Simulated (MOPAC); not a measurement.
# C7H8O (anisole) at PM6-D3H4

Aim: the vertical ionisation energy of C7H8O (anisole) at PM6-D3H4, from 2 runs. 

Program for the calculation: MOPAC 23.2.5.

2 further runs of the same task are left out: 2 set aside as unsound or not needed.

### 1 The system as given

C7H8O: 16 atoms, total charge 0, spin state singlet. As SMILES, `COc1ccccc1`. The shape was relaxed beforehand at PM6-D3H4. This is one conformer, not always the lowest.

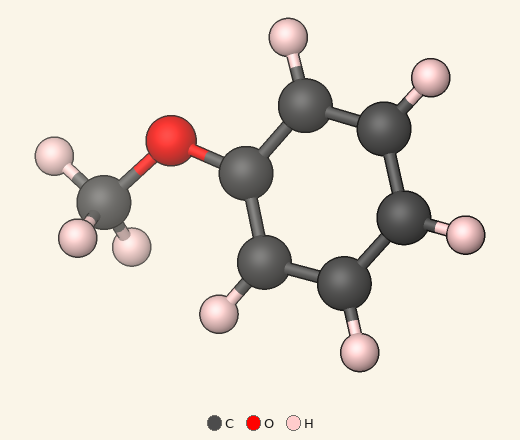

Viewed from a chosen angle; carbon dark grey, oxygen red, hydrogen pink.

### 2 The harmonic vibrations at PM6-D3H4

Input file calc.mop:

```
PM6-D3H4 CHARGE=0 THERMO FORCE SINGLET AUX(PRECISION=6) THREADS=1
C7H8O frequencies
COc1ccccc1
C 2.088521 1 -1.752586 1 -0.233470 1
O 0.842912 1 -1.582618 1 0.486728 1
C 0.091060 1 -0.454020 1 0.244073 1
C 0.414588 1 0.569781 1 -0.652833 1
C -0.471371 1 1.648120 1 -0.772458 1
C -1.643511 1 1.699620 1 -0.017976 1
C -1.947570 1 0.660363 1 0.876108 1
C -1.089500 1 -0.423447 1 1.017849 1
H 2.429860 1 -2.727964 1 0.182236 1
H 2.779823 1 -0.926530 1 0.028922 1
H 1.878659 1 -1.816859 1 -1.320161 1
H 1.320054 1 0.547103 1 -1.246930 1
H -0.236035 1 2.455461 1 -1.466646 1
H -2.323158 1 2.541665 1 -0.119290 1
H -2.864829 1 0.704427 1 1.464136 1
H -1.299669 1 -1.241620 1 1.701917 1
```

Run with:

```sh
$ mopac calc.mop
```

calc.out:

```text
MOPAC v23.2.5
PM6-D3H4 CALCULATION RESULTS
[...]
           Empirical Formula: C7 H8 O  =    16 atoms
      MOLECULAR POINT GROUP   :   Cs
[...]
 DIPOLE           X         Y         Z       TOTAL
 POINT-CHG.    -1.481     0.594    -0.001     1.596
 HYBRID        -0.088    -0.199     0.001     0.218
 SUM           -1.570     0.395    -0.001     1.619
          GRADIENT NORM =   0.03185
[...]
          ZERO POINT ENERGY      77.225 KCAL/MOL
[...]
 FREQUENCY            80.68         C  1 -- O  2         +27.0% (659.1%)      0.0%
[...]
 FREQUENCY           160.74         C  1 -- H 10         +27.8% (300.4%)      0.0%
[...]
 FREQUENCY          2764.18         C  8 -- H 16         +57.5% ( 76.6%)    100.0%
[...]
 FREQUENCY          2769.01         C  4 -- H 12         +36.9% ( 61.3%)    100.0%
[...]
 FREQUENCY          2776.67         C  4 -- H 12         +55.7% ( 75.3%)    100.0%
[...]
 FREQUENCY          2820.17         C  1 -- H  9         +38.5% ( 58.3%)     98.2%
[...]
   TEMP. (K)   PARTITION FUNCTION   H.O.F.    ENTHALPY  HEAT CAPACITY ENTROPY
                                   KCAL/MOL   CAL/MOLE    CAL/K/MOL  CAL/K/MOL
 298.00  VIB.     0.2868D+02                  2808.3659    21.4189    16.0932
         ROT.     0.2865D+06                   888.2803     2.9808    27.9513
         INT.     0.8217D+07                  3696.6462    24.3997    44.0445
         TRA.     0.1087D+28                  1480.4672     4.9680    39.9490
         TOT.                      -13.560    5177.1134    29.3677    83.9935
 200.00  VIB.     0.6504D+01                  1135.8716    12.9019     9.4003
         ROT.     0.1575D+06                   596.1613     2.9808    26.7626
[...]
           FORCE CONSTANT IN CARTESIAN COORDINATES (Millidynes/A)
    ATOM   CHEMICAL       X               Y               Z
   NUMBER   SYMBOL  FORCE CONSTANT  FORCE CONSTANT  FORCE CONSTANT
      1       C        6.286712        6.552619        6.081371
      2       O        7.430525        5.855327        0.664541
      3       C       10.285799       10.820791        2.169242
      4       C        9.707472       10.186155        2.076912
      5       C       10.341720        9.559650        2.256757
      6       C       10.105108        9.617041        2.155050
      7       C        9.572853       10.344024        2.248066
      8       C        9.851037       10.145286        2.071948
      9       H        0.909364        3.989663        0.609386
     10       H        1.147873        1.315281        3.020246
[...]
 * JOB ENDED NORMALLY *
[...]
```

It took 0.55 s on 1 thread of Arm Neoverse N1, shared host.

### 3 The doublet cation: the energy at PM6-D3H4

Input file c7h8o.mop:

```
PM6-D3H4 1SCF CHARGE=1 DISP AUX(PRECISION=9) THREADS=1
C7H8O energy

C      2.088521 1    -1.752586 1    -0.233470 1
O      0.842912 1    -1.582618 1     0.486728 1
C      0.091060 1    -0.454020 1     0.244073 1
C      0.414588 1     0.569781 1    -0.652833 1
C     -0.471371 1     1.648120 1    -0.772458 1
C     -1.643511 1     1.699620 1    -0.017976 1
C     -1.947570 1     0.660363 1     0.876108 1
C     -1.089500 1    -0.423447 1     1.017849 1
H      2.429860 1    -2.727964 1     0.182236 1
H      2.779823 1    -0.926530 1     0.028922 1
H      1.878659 1    -1.816859 1    -1.320161 1
H      1.320054 1     0.547103 1    -1.246930 1
H     -0.236035 1     2.455461 1    -1.466646 1
H     -2.323158 1     2.541665 1    -0.119290 1
H     -2.864829 1     0.704427 1     1.464136 1
H     -1.299669 1    -1.241620 1     1.701917 1
```

Run with:

```sh
$ mopac c7h8o.mop
```

c7h8o.out, shortened:

```text
MOPAC v23.2.5
PM6-D3H4 CALCULATION RESULTS
[...]
           Empirical Formula: C7 H8 O  =    16 atoms
      MOLECULAR POINT GROUP   :   Cs
[...]
     SCF FIELD WAS ACHIEVED
[...]
                              SUM =        178.41746 KCAL/MOL = FINAL HEAT OF FORMATION
          TOTAL ENERGY            =      -1248.43966 EV
          ELECTRONIC ENERGY       =      -5563.08963 EV
          CORE-CORE REPULSION     =       4314.64997 EV
          COSMO AREA              =        149.31 SQUARE ANGSTROMS
          COSMO VOLUME            =        141.37 CUBIC ANGSTROMS
          IONIZATION POTENTIAL    =         15.062027 EV
          ALPHA SOMO LUMO (EV)    =        -15.062 -5.482
          BETA  SOMO LUMO (EV)    =        -15.304 -7.842
          NO. OF ALPHA ELECTRONS  =         21
          NO. OF BETA  ELECTRONS  =         20
          MOLECULAR WEIGHT        =        108.1396         POINT GROUP:  Cs
[...]
                             CARTESIAN COORDINATES
   1    C        2.088521000    -1.752586000    -0.233470000
[...]
              NET ATOMIC CHARGES AND DIPOLE CONTRIBUTIONS
  ATOM NO.   TYPE          CHARGE      No. of ELECS.   s-Pop       p-Pop
    1          C          -0.258320        4.2583     1.13361     3.12471
    2          O          -0.100471        6.1005     1.85966     4.24081
    3          C           0.311918        3.6881     1.11703     2.57105
    4          C          -0.225169        4.2252     1.12163     3.10354
    5          C          -0.056964        4.0570     1.11780     2.93917
    6          C          -0.021791        4.0218     1.12960     2.89219
    7          C          -0.093768        4.0938     1.11650     2.97726
    8          C          -0.152323        4.1523     1.12454     3.02778
    9          H           0.214143        0.7859     0.78586
   10          H           0.186293        0.8137     0.81371
   11          H           0.186235        0.8138     0.81377
   12          H           0.204857        0.7951     0.79514
[...]
 DIPOLE           X         Y         Z       TOTAL
 POINT-CHG.     0.828     0.500    -0.881     1.308
 HYBRID         0.152    -0.267     0.074     0.316
 SUM            0.980     0.233    -0.807     1.291
[...]
                    (S**2)  =    0.909042
[...]
 * JOB ENDED NORMALLY *
[...]
```

Wall time 0.06 s (1 thread of Arm Neoverse N1, shared host).

### 4 Summary of results

At PM6-D3H4:

```
                                          quantity           value
                run 2, PM6-D3H4: heat of formation  -13.6 kcal/mol
       run 2, PM6-D3H4: lowest harmonic wavenumber         81 cm⁻¹
      run 2, PM6-D3H4: highest harmonic wavenumber       2820 cm⁻¹
                run 2, PM6-D3H4: zero-point energy    323.1 kJ/mol
                      doublet cation: total energy    -45.87931 Eh
        doublet cation: HOMO energy (over α and β)       -15.06 eV
        doublet cation: LUMO energy (over α and β)        -7.84 eV
                 doublet cation: dispersion energy    -6.86 kJ/mol
                 doublet cation: heat of formation  178.4 kcal/mol
                              doublet cation: ⟨S²⟩           0.909
vertical ionisation energy (to the doublet cation)        8.325 eV
```

The vertical ionisation energy comes to 8.32 eV (803 kJ/mol). All 42 modes (run 2, PM6-D3H4) are real, so the shape is a minimum at this level. ⟨S²⟩ (doublet cation) is 0.91 where a pure doublet has 0.75: the reference is spin-contaminated.
